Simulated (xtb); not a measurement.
## SiHSClF₂ (charge +1): energy and gradient calculation

- system: SiHSClF₂, charge +1, multiplicity 2
- method: GFN2-xTB (xtb 6.7.1)

The geometry is that of the parent species in another charge or spin state. The geometry comes from this level: PBE0-D4/def2-TZVP.

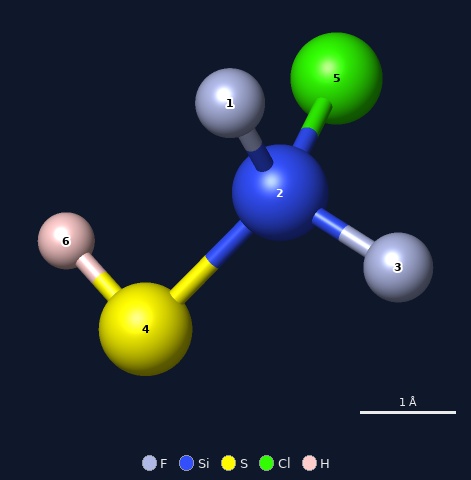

Figure 1. The input geometry (ball-and-stick view, seen at a tilt; atoms are numbered from 1 in the order of the input).

## Input (geom.xyz)
```
6

F      0.96340000    -0.05290000     1.44280000
Si     0.33780000    -0.34170000     0.02410000
F      0.46060000    -1.88910000    -0.24450000
S     -1.70470000     0.11910000    -0.05130000
Cl     1.45800000     0.66560000    -1.32210000
H     -1.47310000     1.43500000     0.10480000
```

## File .CHRG
```
1
```

## File .UHF
```
1
```

Run as:
```bash
xtb geom.xyz --json --grad > xtb.out 2> xtb.err
```

## The program's output
```
* xtb version 6.7.1
   ID    Z sym.   atoms
    1    9 F      1, 3
    2   14 Si     2
    3   16 S      4
    4   17 Cl     5
    5    1 H      6

           -------------------------------------------------
          |                Calculation Setup                |
           -------------------------------------------------

          program call               : xtb geom.xyz --json --grad
          coordinate file            : geom.xyz
          omp threads                :                     1

           -------------------------------------------------
          |                 G F N 2 - x T B                 |
           -------------------------------------------------

      * Hamiltonian:
        H0-scaling (s, p, d)           1.850000    2.230000    2.230000
        zeta-weighting                 0.500000
      * Dispersion:
        s8                             2.700000
        a1                             0.520000
        a2                             5.000000
        s9                             5.000000
      * Repulsion:
        kExp                           1.500000    1.000000
        rExp                           1.000000
      * Coulomb:
        alpha                          2.000000
        third order                    shell-resolved
        anisotropic                    true
        a3                             3.000000
        a5                             4.000000
        cn-shift                       1.200000
        cn-exp                         4.000000
        max-rad                        5.000000

          ...................................................
          :                      SETUP                      :
          :.................................................:
          :  # basis functions                  39          :
          :  # atomic orbitals                  36          :
          :  # shells                           14          :
          :  # electrons                        31          :
          :  max. iterations                   250          :
          :  Hamiltonian                  GFN2-xTB          :
          :  restarted?                      false          :
          :  GBSA solvation                  false          :
          :  PC potential                    false          :
          :  electronic temp.          300.0000000     K    :
          :  accuracy                    1.0000000          :
          :  -> integral cutoff          0.2500000E+02      :
          :  -> integral neglect         0.1000000E-07      :
          :  -> SCF convergence          0.1000000E-05 Eh   :
          :  -> wf. convergence          0.1000000E-03 e    :
          :  Broyden damping             0.4000000          :
          :  net charge                          1          :
          :  unpaired electrons                  1          :
          ...................................................

 iter      E             dE          RMSdq      gap      omega  full diag
   1    -19.1221653 -0.191222E+02  0.825E+00    6.16       0.0  T
   2    -19.0602519  0.619134E-01  0.730E+00    5.78       1.0  T
   3    -19.1596553 -0.994034E-01  0.525E+00    5.97       1.0  T
   4    -19.1683862 -0.873095E-02  0.358E+00    6.13       1.0  T
   5    -19.1847915 -0.164053E-01  0.144E+00    6.19       1.0  T
   6    -19.1850316 -0.240047E-03  0.107E+00    6.24       1.0  T
   7    -19.1859027 -0.871170E-03  0.380E-01    6.22       1.0  T
   8    -19.1860050 -0.102286E-03  0.282E-01    6.25       1.0  T
   9    -19.1860515 -0.465310E-04  0.334E-01    6.23       1.0  T
  10    -19.1856174  0.434140E-03  0.575E-01    6.23       1.0  T
  11    -19.1862216 -0.604237E-03  0.180E-01    6.24       1.0  T
  12    -19.1861858  0.358181E-04  0.228E-01    6.24       1.0  T
  13    -19.1862468 -0.609322E-04  0.132E-01    6.24       1.0  T
  14    -19.1862772 -0.304184E-04  0.141E-02    6.24       2.9  T
  15    -19.1862771  0.859503E-07  0.157E-02    6.24       2.6  T
  16    -19.1862775 -0.377665E-06  0.290E-03    6.24      14.1  T
  17    -19.1862774  0.193955E-07  0.432E-03    6.24       9.5  T
  18    -19.1862775 -0.277035E-07  0.456E-04    6.24      89.5  T
  19    -19.1862775 -0.284111E-10  0.480E-04    6.24      85.0  T

   *** convergence criteria satisfied after 19 iterations ***

         #    Occupation            Energy/Eh            Energy/eV
      -------------------------------------------------------------
         1        2.0000           -1.2724237             -34.6244
       ...           ...                  ...                  ...
        10        2.0000           -0.7354372             -20.0123
        11        2.0000           -0.7288416             -19.8328
        12        2.0000           -0.7194197             -19.5764
        13        2.0000           -0.6838565             -18.6087
        14        1.9988           -0.6713702             -18.2689
        15        1.9878           -0.6691440             -18.2083
        16        1.0134           -0.6608810             -17.9835 (HOMO)
        17                         -0.4316325             -11.7453 (LUMO)
        18                         -0.3850714             -10.4783
        19                         -0.3811413             -10.3714
        20                         -0.3693475             -10.0505
        21                         -0.2980372              -8.1100
       ...                                ...                  ...
        36                          0.8105260              22.0555
      -------------------------------------------------------------
                  HL-Gap            0.2292485 Eh            6.2382 eV
             Fermi-level           -0.6056124 Eh          -16.4796 eV

 SCC (total)                   0 d,  0 h,  0 min,  0.006 sec
 SCC setup                      ...        0 min,  0.000 sec (  0.931%)
 Dispersion                     ...        0 min,  0.000 sec (  0.352%)
 classical contributions        ...        0 min,  0.000 sec (  0.136%)
 integral evaluation            ...        0 min,  0.001 sec ( 16.317%)
 iterations                     ...        0 min,  0.003 sec ( 58.102%)
 molecular gradient             ...        0 min,  0.001 sec ( 22.893%)
 printout                       ...        0 min,  0.000 sec (  1.164%)

         :::::::::::::::::::::::::::::::::::::::::::::::::::::
         ::                     SUMMARY                     ::
         :::::::::::::::::::::::::::::::::::::::::::::::::::::
         :: total energy             -19.128413539231 Eh    ::
         :: gradient norm              0.055429670556 Eh/a0 ::
         :: HOMO-LUMO gap              6.238169882186 eV    ::
         ::.................................................::
         :: SCC energy               -19.186275823802 Eh    ::
         :: -> isotropic ES            0.148324673535 Eh    ::
         :: -> anisotropic ES          0.000727932319 Eh    ::
         :: -> anisotropic XC         -0.007008515589 Eh    ::
         :: -> dispersion             -0.004534959128 Eh    ::
         :: repulsion energy           0.057862284571 Eh    ::
         :: add. restraining           0.000000000000 Eh    ::
         :: total charge               1.000000000000 e     ::
         :::::::::::::::::::::::::::::::::::::::::::::::::::::

           -------------------------------------------------
          |                Property Printout                |
           -------------------------------------------------

    * Orbital Energies and Occupations

         #    Occupation            Energy/Eh            Energy/eV
      -------------------------------------------------------------
         1        2.0000           -1.2724237             -34.6244
       ...           ...                  ...                  ...
         4        2.0000           -0.9901952             -26.9446
         5        2.0000           -0.8529047             -23.2087
         6        2.0000           -0.7630298             -20.7631
         7        2.0000           -0.7561738             -20.5765
         8        2.0000           -0.7540825             -20.5196
         9        2.0000           -0.7407920             -20.1580
        10        2.0000           -0.7354372             -20.0123
        11        2.0000           -0.7288416             -19.8328
        12        2.0000           -0.7194197             -19.5764
        13        2.0000           -0.6838565             -18.6087
        14        1.9988           -0.6713702             -18.2689
        15        1.9878           -0.6691440             -18.2083
        16        1.0134           -0.6608810             -17.9835 (HOMO)
        17                         -0.4316325             -11.7453 (LUMO)
        18                         -0.3850714             -10.4783
        19                         -0.3811413             -10.3714
        20                         -0.3693475             -10.0505
        21                         -0.2980372              -8.1100
        22                         -0.2615736              -7.1178
        23                         -0.2493753              -6.7858
        24                         -0.2391926              -6.5088
        25                         -0.2181042              -5.9349
        26                         -0.2143281              -5.8322
        27                         -0.2104347              -5.7262
       ...                                ...                  ...
        36                          0.8105260              22.0555
      -------------------------------------------------------------
                  HL-Gap            0.2292485 Eh            6.2382 eV
             Fermi-level           -0.6056124 Eh          -16.4796 eV

     #   Z          covCN         q      C6AA      α(0)
     1   9 F        0.705    -0.137    10.620     3.848
     2  14 Si       3.094     0.629   153.370    26.713
     3   9 F        0.706    -0.136    10.603     3.845
     4  16 S        1.802     0.310   129.023    19.119
     5  17 Cl       0.805     0.117    95.658    14.962
     6   1 H        0.922     0.217     1.015     1.576

 Mol. C6AA /au·bohr⁶  :       1628.939510
 Mol. C8AA /au·bohr⁸  :      74967.580772
 Mol. α(0) /au        :         70.062147

Wiberg/Mayer (AO) data.
largest (>0.10) Wiberg bond orders for each atom

 ---------------------------------------------------------------------------
     #   Z sym  total        # sym  WBO       # sym  WBO       # sym  WBO
 ---------------------------------------------------------------------------
     1   9 F    1.376 --     2 Si   1.216
     2  14 Si   4.513 --     3 F    1.231     1 F    1.216     5 Cl   1.164
                             4 S    0.879
     3   9 F    1.378 --     2 Si   1.231
     4  16 S    2.248 --     6 H    0.927     2 Si   0.879     5 Cl   0.342
     5  17 Cl   1.616 --     2 Si   1.164     4 S    0.342
     6   1 H    0.953 --     4 S    0.927
 ---------------------------------------------------------------------------

Topologies differ in total number of bonds
Writing topology from bond orders to xtbtopo.mol

molecular dipole:
                 x           y           z       tot (Debye)
 q only:       -1.250       0.898      -0.562
   full:       -0.823       1.099      -0.809       4.049
molecular quadrupole (traceless):
                xx          xy          yy          xz          yz          zz
 q only:        5.477      -1.910      -2.259      -2.154      -0.692      -3.218
  q+dip:        5.933      -0.412      -2.990      -5.105      -1.203      -2.943
   full:        6.700      -0.925      -3.485      -5.204      -1.366      -3.215

           -------------------------------------------------
          | TOTAL ENERGY              -19.128413539231 Eh   |
          | GRADIENT NORM               0.055429670556 Eh/α |
          | HOMO-LUMO GAP               6.238169882186 eV   |
           -------------------------------------------------

------------------------------------------------------------------------
------------------------------------------------------------------------
 total:
 *  cpu-time:     0 d,  0 h,  0 min,  0.012 sec
 * ratio c/w:     0.999 speedup
 SCF:
 *  cpu-time:     0 d,  0 h,  0 min,  0.006 sec
 * ratio c/w:     1.000 speedup
```

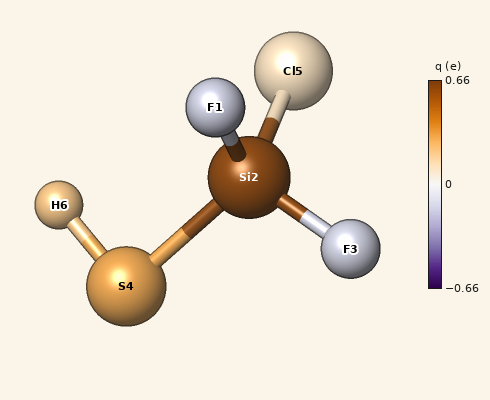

Figure 2. Mulliken charges, as the colour of each atom (ball-and-stick view, seen at a tilt; atoms are numbered from 1 in the order of the input). By element: F −0.14, Si +0.63, S +0.31, Cl +0.12 and H +0.22 e.

## Summary

```json
{"quantity": "outcome", "value": "converged"}
{"quantity": "electrons treated", "value": "31"}
{"quantity": "total energy", "value": "−19.128414 hartree"}
{"quantity": "dispersion energy", "value": "−0.004535 hartree"}
{"quantity": "basis functions", "value": "39"}
{"quantity": "largest force", "value": "2.430 eV/Å"}
{"quantity": "hardware", "value": "1 thread of Intel Xeon (Granite Rapids), 96 GiB of memory available, shared host"}
{"quantity": "peak memory", "value": "0.068 GiB"}
```
